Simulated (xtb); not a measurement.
**CH7B2N2 (SMILES BNCB[NH]) at GFN1-xTB**

Aim: the vertical ionisation energy of CH7B2N2 at GFN1-xTB, from 2 runs. 

The calculation is run with xtb 6.7.1.

16 further runs of the same task are left out: 16 set aside as unsound or not needed.

**1. The structure to begin with**

The species is CH7B2N2 (12 atoms), meant as a doublet with charge 0. SMILES: `BNCB[NH]`. The shape is that of a GFN2-xTB optimisation. This is one conformer, not always the lowest.

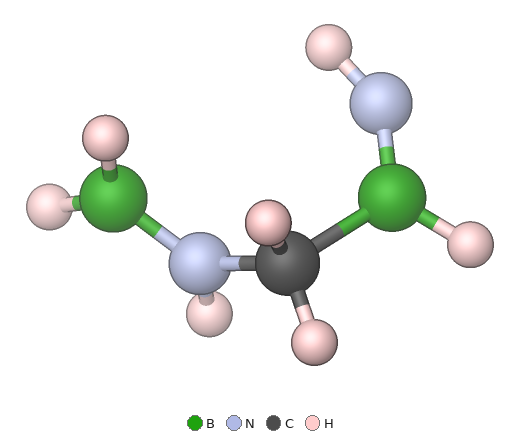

Viewed from a chosen angle; boron green, nitrogen light blue, carbon dark grey, hydrogen pink.

**2. Energy and forces at GFN1-xTB**

Contents of input.inp:

```
$chrg 0
$spin 1
$end
```

Contents of input.xyz:

```xyz
12

B     -0.79506000     1.62633000     0.55277000
N     -0.33466000     0.36894000     0.91368000
C      0.81644000    -0.29901000     0.42899000
B      0.45830000    -1.42743000    -0.79531000
N     -0.26963000    -1.08488000    -1.81865000
H     -0.16035000     2.27583000    -0.18641000
H     -1.79713000     2.01056000     1.02012000
H     -0.89035000    -0.21683000     1.52166000
H      1.50407000     0.41185000    -0.02377000
H      1.31385000    -0.85568000     1.22304000
H      0.93989000    -2.47813000    -0.61638000
H     -0.78537000    -0.33156000    -2.21976000
```

On the command line:

```bash
$ xtb --json --grad -I input.inp --gfn 1 --parallel 1 -- input.xyz > input.out 2> xtb.err
```

Standard output, cut to the lines that bear on the results:

```text
* xtb version 6.7.1
[...]
          :  # basis functions                  34          :
[...]
          :  # electrons                        27          :
[...]
          :  Hamiltonian                  GFN1-xTB          :
[...]
          :  net charge                          0          :
          :  unpaired electrons                  1          :
[...]
   *** convergence criteria satisfied after 10 iterations ***
[...]
         ::                     SUMMARY                     ::
         :::::::::::::::::::::::::::::::::::::::::::::::::::::
         :: total energy             -15.029911276627 Eh    ::
         :: gradient norm              0.027111541382 Eh/a0 ::
         :: HOMO-LUMO gap              4.168414151926 eV    ::
         ::.................................................::
         :: SCC energy               -15.236706251394 Eh    ::
         :: -> electrostatic           0.027410207773 Eh    ::
         :: repulsion energy           0.210481209812 Eh    ::
         :: dispersion energy         -0.003686235044 Eh    ::
         :: halogen bond corr.         0.000000000000 Eh    ::
         :: add. restraining           0.000000000000 Eh    ::
         :: total charge               0.000000000000 e     ::
         :::::::::::::::::::::::::::::::::::::::::::::::::::::
[...]
        14        1.0000           -0.3736740             -10.1682 (HOMO)
        15                         -0.2204876              -5.9998 (LUMO)
[...]
     #   Z sym  total        # sym  WBO       # sym  WBO       # sym  WBO
 ---------------------------------------------------------------------------
     1   5 B    3.378 --     2 N    1.346     6 H    0.967     7 H    0.965
     2   7 N    3.422 --     1 B    1.346     3 C    1.044     8 H    0.928
     3   6 C    3.903 --     2 N    1.044    10 H    0.975     9 H    0.971
                             4 B    0.716     5 N    0.137
     4   5 B    3.502 --     5 N    1.826    11 H    0.900     3 C    0.716
     5   7 N    3.072 --     4 B    1.826    12 H    0.919     3 C    0.137
     6   1 H    0.994 --     1 B    0.967
     7   1 H    0.996 --     1 B    0.965
     8   1 H    0.967 --     2 N    0.928
     9   1 H    1.011 --     3 C    0.971
    10   1 H    1.014 --     3 C    0.975
    11   1 H    0.994 --     4 B    0.900
    12   1 H    0.955 --     5 N    0.919
[...]
          | TOTAL ENERGY              -15.029911276627 Eh   |
          | GRADIENT NORM               0.027111541382 Eh/α |
          | HOMO-LUMO GAP               4.168414151926 eV   |
           -------------------------------------------------
[...]
```

Standard error:

```text
normal termination of xtb
```

It took 0.043 s on 1 thread of Intel Xeon Platinum 8488C (Sapphire Rapids), shared host.

**3. The singlet cation, same level**

Contents of input.xyz:

```xyz
12
CH7B2N2
B     -0.79506     1.62633     0.55277
N     -0.33466     0.36894     0.91368
C      0.81644    -0.29901     0.42899
B      0.45830    -1.42743    -0.79531
N     -0.26963    -1.08488    -1.81865
H     -0.16035     2.27583    -0.18641
H     -1.79713     2.01056     1.02012
H     -0.89035    -0.21683     1.52166
H      1.50407     0.41185    -0.02377
H      1.31385    -0.85568     1.22304
H      0.93989    -2.47813    -0.61638
H     -0.78537    -0.33156    -2.21976
```

On the command line:

```bash
$ xtb input.xyz -c 1 --gfn1 --grad | tee input.out
```

Standard output, cut to the lines that bear on the results:

```text
* xtb version 6.7.1
[...]
[WARNING] Please study the warnings concerning your input carefully
-1- prog_main_parseArguments: The use of '--gfn1' is discouraged, please use '--gfn 1' next time
########################################################################
[...]
          :  # basis functions                  34          :
[...]
          :  # electrons                        26          :
[...]
          :  Hamiltonian                  GFN1-xTB          :
[...]
          :  net charge                          1          :
          :  unpaired electrons                  0          :
[...]
   *** convergence criteria satisfied after 11 iterations ***
[...]
         ::                     SUMMARY                     ::
         :::::::::::::::::::::::::::::::::::::::::::::::::::::
         :: total energy             -14.538055448994 Eh    ::
         :: gradient norm              0.096639807058 Eh/a0 ::
         :: HOMO-LUMO gap              0.733124430807 eV    ::
         ::.................................................::
         :: SCC energy               -14.744850423761 Eh    ::
         :: -> electrostatic           0.119402290924 Eh    ::
         :: repulsion energy           0.210481209812 Eh    ::
         :: dispersion energy         -0.003686235044 Eh    ::
         :: halogen bond corr.         0.000000000000 Eh    ::
         :: add. restraining           0.000000000000 Eh    ::
         :: total charge               1.000000000000 e     ::
         :::::::::::::::::::::::::::::::::::::::::::::::::::::
[...]
        13        2.0000           -0.6355301             -17.2937 (HOMO)
        14        0.0000           -0.6085883             -16.5605 (LUMO)
[...]
          | TOTAL ENERGY              -14.538055448994 Eh   |
          | GRADIENT NORM               0.096639807058 Eh/α |
          | HOMO-LUMO GAP               0.733124430807 eV   |
           -------------------------------------------------
[...]
```

Standard error:

```text
normal termination of xtb
```

Run time: 0.081 s. Hardware: 1 thread of Intel Xeon Platinum 8488C (Sapphire Rapids), shared host.

**4. What came out**

Level: GFN1-xTB.

| quantity | value |
| --- | --- |
| doublet CH7B2N2: total energy | -15.02991 Eh |
| doublet CH7B2N2: dipole moment | 2.02 D |
| doublet CH7B2N2: HOMO energy (partly filled) | -10.17 eV |
| doublet CH7B2N2: LUMO energy | -6.00 eV |
| doublet CH7B2N2: dispersion energy | -9.68 kJ/mol |
| doublet CH7B2N2: largest force on an atom | 0.740 eV/Å |
| singlet cation: total energy | -14.53806 Eh |
| singlet cation: HOMO energy | -17.29 eV |
| singlet cation: LUMO energy | -16.56 eV |
| singlet cation: HOMO–LUMO gap | 0.73 eV |
| singlet cation: dispersion energy | -9.68 kJ/mol |
| singlet cation: largest force on an atom | 3.245 eV/Å |
| vertical ionisation energy (to the singlet cation) | 13.384 eV |

Removing an electron at fixed nuclei costs 13.38 eV (1291 kJ/mol). The largest force (doublet CH7B2N2) is 0.74 eV/Å: the shape isn't a stationary point for this species at this level. Only the singlet of the ionised species was computed; a triplet could lie lower. No empirical shift is applied, and without it xTB methods put this difference several eV too high. Mulliken charges (doublet CH7B2N2) run from -0.44 on N5 to +0.24 on B1. Mulliken charges (singlet cation) run from -0.26 on N5 to +0.33 on B1.
